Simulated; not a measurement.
**Single-point calculation of Sn23O48 (charge −4) (part 1 of 2)**

The run: single-point calculation of Sn23O48 (defect cell, 71 atoms in the cell, total charge −4). Method and program: DFT, HSE06, PAW, plane waves (unnamed code).

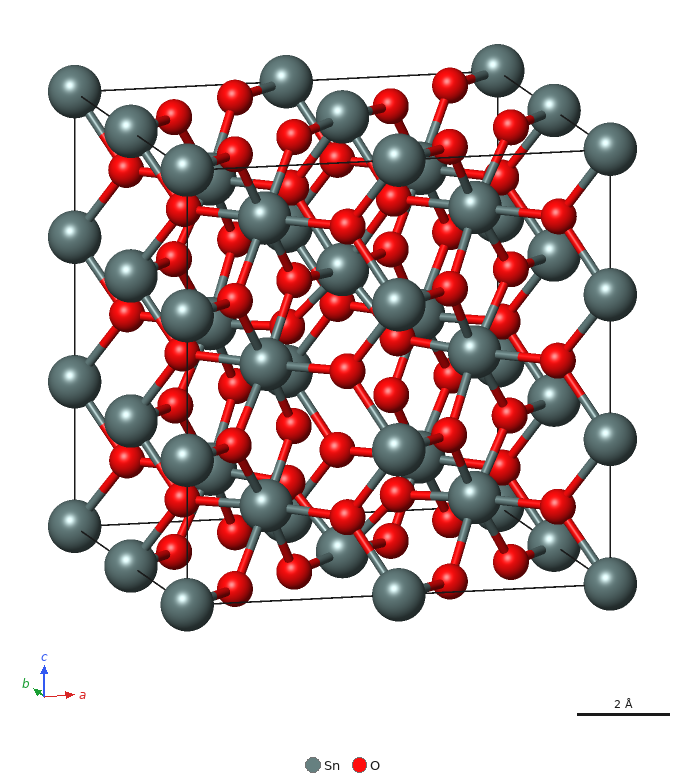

Fig. 1: The structure (ball-and-stick view of the cell of the calculation, seen slightly off an axis). An atom can appear more than once, as a periodic image.

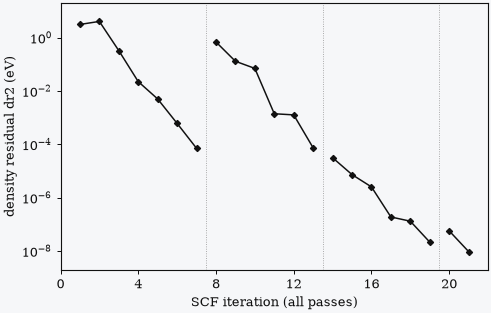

Fig. 2: Convergence of the self-consistent field: density residual dr2 against the SCF iteration. The run starts with a semilocal functional; after that each stretch between dotted lines is one SCF of the hybrid functional between two exact rebuilds of the exchange operator by the outer loop. Early passes are stopped at a loose threshold. The passes take 7, 6, 6 and 2 iterations.

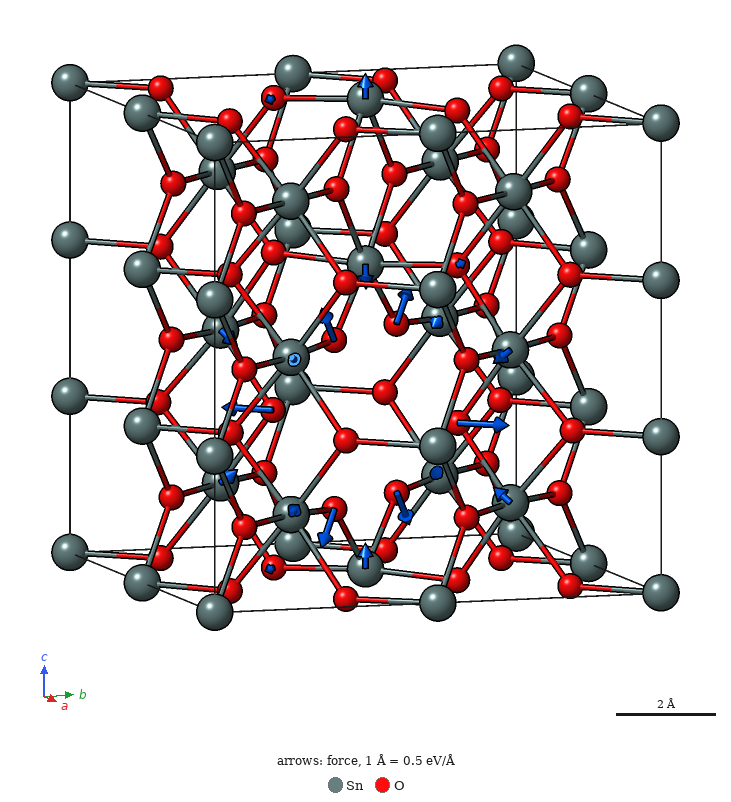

Fig. 3: Forces on the atoms as blue arrows (ball-and-stick view of the cell of the calculation, seen slightly off an axis); the smallest are left out. The largest act on O34, O37 (0.59 eV/Å); O54, O55, O63, O64 (0.48 eV/Å); Sn10 (0.28 eV/Å); Sn11 (0.27 eV/Å), among others. Atoms are counted from 1 in the order of the input and aren't labelled in the picture. 

The input that produced these results follows, with the program's output.

## The input
```yaml
crystal:
  lattice:
    - [9.538092, 0.000000, 0.000000]
    - [0.000000, 9.538092, 0.000000]
    - [0.000000, 0.000000, 9.636303]
  atoms:
    - { symbol: Sn, position: [0.999811, 0.999943, 0.000844] }
    - { symbol: Sn, position: [0.999799, 0.999933, 0.333408] }
    - { symbol: Sn, position: [0.999773, 0.999921, 0.665961] }
    - { symbol: Sn, position: [0.999810, 0.499939, 0.999686] }
    - { symbol: Sn, position: [0.999796, 0.499935, 0.333399] }
    - { symbol: Sn, position: [0.999790, 0.499934, 0.667107] }
    - { symbol: Sn, position: [0.499809, 0.999941, 0.999691] }
    - { symbol: Sn, position: [0.499817, 0.999936, 0.333402] }
    - { symbol: Sn, position: [0.499800, 0.999921, 0.667105] }
    - { symbol: Sn, position: [0.499851, 0.499988, 0.008933] }
    - { symbol: Sn, position: [0.499704, 0.499824, 0.657886] }
    - { symbol: Sn, position: [0.254522, 0.254652, 0.170759] }
    - { symbol: Sn, position: [0.254473, 0.254604, 0.496239] }
    - { symbol: Sn, position: [0.249036, 0.249163, 0.833491] }
    - { symbol: Sn, position: [0.253250, 0.746563, 0.165978] }
    - { symbol: Sn, position: [0.253176, 0.746495, 0.500834] }
    - { symbol: Sn, position: [0.252158, 0.747603, 0.833397] }
    - { symbol: Sn, position: [0.746415, 0.253369, 0.165975] }
    - { symbol: Sn, position: [0.746363, 0.253285, 0.500822] }
    - { symbol: Sn, position: [0.747439, 0.252255, 0.833397] }
    - { symbol: Sn, position: [0.745138, 0.745267, 0.170553] }
    - { symbol: Sn, position: [0.745078, 0.745205, 0.496048] }
    - { symbol: Sn, position: [0.750535, 0.750668, 0.833294] }
    - { symbol: O, position: [0.153386, 0.153400, 0.002063] }
    - { symbol: O, position: [0.149436, 0.149367, 0.333454] }
    - { symbol: O, position: [0.153343, 0.153345, 0.664924] }
    - { symbol: O, position: [0.144265, 0.658952, 0.996687] }
    - { symbol: O, position: [0.146697, 0.657813, 0.333381] }
    - { symbol: O, position: [0.144019, 0.659143, 0.670169] }
    - { symbol: O, position: [0.658948, 0.144241, 0.996681] }
    - { symbol: O, position: [0.657795, 0.146715, 0.333380] }
    - { symbol: O, position: [0.659141, 0.143989, 0.670178] }
    - { symbol: O, position: [0.655116, 0.655086, 0.997986] }
    - { symbol: O, position: [0.656657, 0.656515, 0.333233] }
    - { symbol: O, position: [0.655025, 0.654990, 0.668591] }
    - { symbol: O, position: [0.344546, 0.344848, 0.998196] }
    - { symbol: O, position: [0.342954, 0.343354, 0.333564] }
    - { symbol: O, position: [0.344433, 0.344761, 0.668824] }
    - { symbol: O, position: [0.340508, 0.855820, 0.996631] }
    - { symbol: O, position: [0.341870, 0.853112, 0.333420] }
    - { symbol: O, position: [0.340662, 0.855620, 0.670125] }
    - { symbol: O, position: [0.855523, 0.340775, 0.996635] }
    - { symbol: O, position: [0.852889, 0.342076, 0.333406] }
    - { symbol: O, position: [0.855321, 0.340925, 0.670120] }
    - { symbol: O, position: [0.846250, 0.846504, 0.001863] }
    - { symbol: O, position: [0.850203, 0.850449, 0.333337] }
    - { symbol: O, position: [0.846217, 0.846447, 0.664742] }
    - { symbol: O, position: [0.096042, 0.404255, 0.165521] }
    - { symbol: O, position: [0.095928, 0.404170, 0.501315] }
    - { symbol: O, position: [0.099481, 0.405644, 0.833397] }
    - { symbol: O, position: [0.097795, 0.901842, 0.165383] }
    - { symbol: O, position: [0.097784, 0.901843, 0.501431] }
    - { symbol: O, position: [0.096039, 0.903559, 0.833399] }
    - { symbol: O, position: [0.602905, 0.396955, 0.153614] }
    - { symbol: O, position: [0.602458, 0.396451, 0.513237] }
    - { symbol: O, position: [0.595620, 0.403942, 0.833411] }
    - { symbol: O, position: [0.595450, 0.903678, 0.165493] }
    - { symbol: O, position: [0.595395, 0.903588, 0.501267] }
    - { symbol: O, position: [0.593943, 0.900096, 0.833398] }
    - { symbol: O, position: [0.404244, 0.096287, 0.165531] }
    - { symbol: O, position: [0.404174, 0.096194, 0.501306] }
    - { symbol: O, position: [0.405671, 0.099777, 0.833403] }
    - { symbol: O, position: [0.397141, 0.603350, 0.153633] }
    - { symbol: O, position: [0.396637, 0.602876, 0.513249] }
    - { symbol: O, position: [0.403928, 0.595878, 0.833424] }
    - { symbol: O, position: [0.901805, 0.098025, 0.165375] }
    - { symbol: O, position: [0.901813, 0.098023, 0.501427] }
    - { symbol: O, position: [0.903562, 0.096312, 0.833403] }
    - { symbol: O, position: [0.903670, 0.595689, 0.165478] }
    - { symbol: O, position: [0.903561, 0.595612, 0.501277] }
    - { symbol: O, position: [0.900097, 0.594212, 0.833396] }
  symmetry: { detect: false }
kpoints:
  mp_grid: { grid: [1, 1, 1], shift: [0.25, 0.25, 0.25] }
hamiltonian:
  xc: hse06
total_charge: -4
scf:
  occupations: { method: fermi_dirac, width: 0.01 }
output:
  forces: true
  eigenvalues: true
  populations: true
  charged_corrections: { epsilon: 12 }
  eigenstates: { kpoints: [[0.25, 0.25, 0.25]], e_range: [-6.0, 6.0], localisation: true }
  write_density: true
  write_potential: true
  elf: true
  volumetric_format: npy
```

Command:
```bash
dft run in.yaml --threads 4 --pin off --max-ram 61750MiB --runs-dir r --events-out ev --progress --plain --backend cuda --devices 0, --max-vram 37GiB
```

## Log
```
Pseudopotentials: kind: paw
Functional definition: HSE06
  parameter a = 0.25
  parameter omega = 0.11/bohr
  exchange = pbe_x - a*pbe_x_sr(omega) + a*exact_x_sr(omega)
  correlation = pbe_c
Crystal: 71 atoms, lattice volume = 876.665 Å³
Basis set: ecut = 420 eV, 17113 PW (Γ), exchange–correlation on 128×128×144 points (8 copies of the dense FFT grid, shifted against one another)
Bands: 378, of which v1, the nominal top of the filled ones, is band 307 counted from 1 (306 counted from 0)
Symmetry: 1 space group operations
k-points: 1
Non-local potential: Sn, projectors of the file, l = 0: 2, l = 1: 2, l = 2: 2, l = 3: 2
Non-local potential: O, projectors of the file, l = 0: 2, l = 1: 2, l = 2: 1
PAW form: soft (Blöchl's): semilocal exchange-correlation on the pseudo side does not see the compensation charge
PAW frozen core: Sn, regenerated for the run's functional, and the local potential with it (the file was generated under x = pbe(κ = 0.804, μ = 0.2195149727645171), c = pbe(β = 0.06672455060314922))
PAW frozen core: O, regenerated for the run's functional, and the local potential with it (the file was generated under x = pbe(κ = 0.804, μ = 0.2195149727645171), c = pbe(β = 0.06672455060314922))
PAW one-centre angular grid: Sn, 590 points (default); XC on 64 Gauss nodes
PAW one-centre angular grid: O, 110 points (default); XC on 96 Gauss nodes
Initial density: superposition of atomic densities (neutral atoms scaled as one to the charged cell's electrons: chi_scale 0, normalization atom), corrected by the library's trained network
Initial wavefunctions: pseudopotential atomic-orbital guess
Functional: x = pbe(κ = 0.804, μ = 0.2195149727645171), c = pbe(β = 0.06672455060314922), warm-up for x = pbe(κ = 0.804, μ = 0.2195149727645171) + 0.25 (exact − pbe) at short range (hse, ω = 0.20786987370883472 Å⁻¹), c = pbe(β = 0.06672455060314922); HSE06 as pw.x's `hse` composes it (authors' and Libxc's form: `xc: wpbeh`)
SCF iter   1: F=—  HF=-165744.599721 eV  |F-HF|=—  |Δ(HF+E_count)|=         —  Δρ=1.56e-2  dr2=3.15e0  ethr=1.77e-3  ⟨swp⟩=12.0  Hψ=1867  notcnv=0
preconditioner: auto → none  [insulator: Δε(μ)=2.365 eV  Ē_g=19.264 eV  σ=0.010 eV  W_gap=1.00  n_scr=250 (ndim 8)  ℏωp=31.1 eV  f_vac=0.040  D(μ)=0.00/eV (n_scr^D=0)]
SCF iter   2: F=—  HF=-165744.197853 eV  |F-HF|=—  |Δ(HF+E_count)|=   4.02e-1  Δρ=1.80e-2  dr2=4.09e0  ethr=5.13e-4  ⟨swp⟩=10.0  Hψ=1210  notcnv=0  defer=7
SCF iter   3: F=—  HF=-165743.559610 eV  |F-HF|=—  |Δ(HF+E_count)|=   6.38e-1  Δρ=4.88e-3  dr2=3.28e-1  ethr=5.13e-4  ⟨swp⟩=5.0  Hψ=974  notcnv=0
iter 4 solved again at ethr=3.73e-6 eV; its pass at ethr=5.34e-5 eV (dr2=2.29e-2 eV) is discarded
SCF iter   4: F=—  HF=-165743.476831 eV  |F-HF|=—  |Δ(HF+E_count)|=   8.28e-2  Δρ=1.35e-3  dr2=2.26e-2  ethr=3.73e-6  ⟨swp⟩=11.0  Hψ=1910  notcnv=0  defer=9
SCF iter   5: F=—  HF=-165743.470077 eV  |F-HF|=—  |Δ(HF+E_count)|=   6.75e-3  Δρ=8.09e-4  dr2=5.06e-3  ethr=3.68e-6  ⟨swp⟩=8.0  Hψ=1038  notcnv=0  defer=2
SCF iter   6: F=—  HF=-165743.468643 eV  |F-HF|=—  |Δ(HF+E_count)|=   1.43e-3  Δρ=2.38e-4  dr2=6.14e-4  ethr=8.23e-7  ⟨swp⟩=9.0  Hψ=1009  notcnv=0  defer=1
SCF iter   7: F=-165743.468530 eV  HF=-165743.468574 eV  |F-HF|=4.48e-5  |Δ(HF+E_count)|=   6.89e-5  Δρ=7.91e-5  dr2=7.14e-5  ethr=9.99e-8  ⟨swp⟩=7.0  Hψ=789  notcnv=0  defer=1
SCF 1 stopped early in 7 iterations: F = -165743.468530 eV  dr2 = 7.14e-5
  greatest PAW one-centre occupation: 0.996 electrons in one spin orbital (limit 2), on the Sn atom at site 8 (counted from 0), in its partial waves of l = 2
Initial density: handed on by an earlier stage of this run
Initial wavefunctions: those handed on with the density
Functional: x = pbe(κ = 0.804, μ = 0.2195149727645171) + 0.25 (exact − pbe) at short range (hse, ω = 0.20786987370883472 Å⁻¹), c = pbe(β = 0.06672455060314922); HSE06 as pw.x's `hse` composes it (authors' and Libxc's form: `xc: wpbeh`)
Exchange kernel: α = 0.2500, screened, ω = 0.2079 Å⁻¹, Wigner–Seitz truncation, v(0) = 883.5903 eV·Å³, q-mesh 1×1×1, nearest image of the exchange supercell L = 9.54 Å, pair-density grid 48×48×48, without the augmentation charges, whose exchange is taken in its separable form (sized by the pseudopotential files, 64×64×72 at the most)
Frozen-core exchange: fock
SCF iter   1: F=—  HF=-165830.189833 eV  |F-HF|=—  |Δ(HF+E_count)|=         —  Δρ=1.04e-2  dr2=6.94e-1  ethr=1.16e-7  ⟨swp⟩=20.0  Hψ=2445  notcnv=0
preconditioner: auto → none  [insulator: Δε(μ)=3.519 eV  Ē_g=22.128 eV  σ=0.010 eV  W_gap=1.00  n_scr=250 (ndim 8)  ℏωp=31.1 eV  f_vac=0.030  D(μ)=0.00/eV (n_scr^D=0)]
SCF iter   2: F=—  HF=-165830.009126 eV  |F-HF|=—  |Δ(HF+E_count)|=   1.81e-1  Δρ=5.59e-3  dr2=1.31e-1  ethr=1.16e-7  ⟨swp⟩=6.0  Hψ=1757  notcnv=0
SCF iter   3: F=—  HF=-165830.284565 eV  |F-HF|=—  |Δ(HF+E_count)|=   2.75e-1  Δρ=2.86e-3  dr2=7.08e-2  ethr=1.16e-7  ⟨swp⟩=7.0  Hψ=1701  notcnv=0
SCF iter   4: F=—  HF=-165830.263737 eV  |F-HF|=—  |Δ(HF+E_count)|=   2.08e-2  Δρ=2.87e-4  dr2=1.41e-3  ethr=1.16e-7  ⟨swp⟩=5.0  Hψ=1587  notcnv=0
SCF iter   5: F=—  HF=-165830.268301 eV  |F-HF|=—  |Δ(HF+E_count)|=   4.56e-3  Δρ=3.86e-4  dr2=1.28e-3  ethr=1.10e-7  ⟨swp⟩=8.0  Hψ=1191  notcnv=0  defer=1
SCF iter   6: F=-165830.267956 eV  HF=-165830.267974 eV  |F-HF|=1.78e-5  |Δ(HF+E_count)|=   3.27e-4  Δρ=3.42e-5  dr2=7.43e-5  ethr=1.10e-7  ⟨swp⟩=4.0  Hψ=866  notcnv=0
SCF 2 stopped early in 6 iterations: F = -165830.267956 eV  dr2 = 7.43e-5
  Residual-converged pass: ⟨swp⟩=5.0  Hψ=1239  notcnv=0  max |occ|·‖R‖ = 5.7e-6 eV (tolerance 6.7e-6 eV)  dr2=7.46e-5  dr2_onsite=8.84e-7  max |Δocc| = 0.0e0
hybrid outer 1: dexx = +3.096e-1 eV, tail = 1.04e-3 eV
```

Cost: the HSE06 single point behind this (71 atoms in its input) took 47 s on one NVIDIA H100 GPU, with 4 threads of AMD EPYC 7R13. The host was shared, and the unnamed code was a development build.
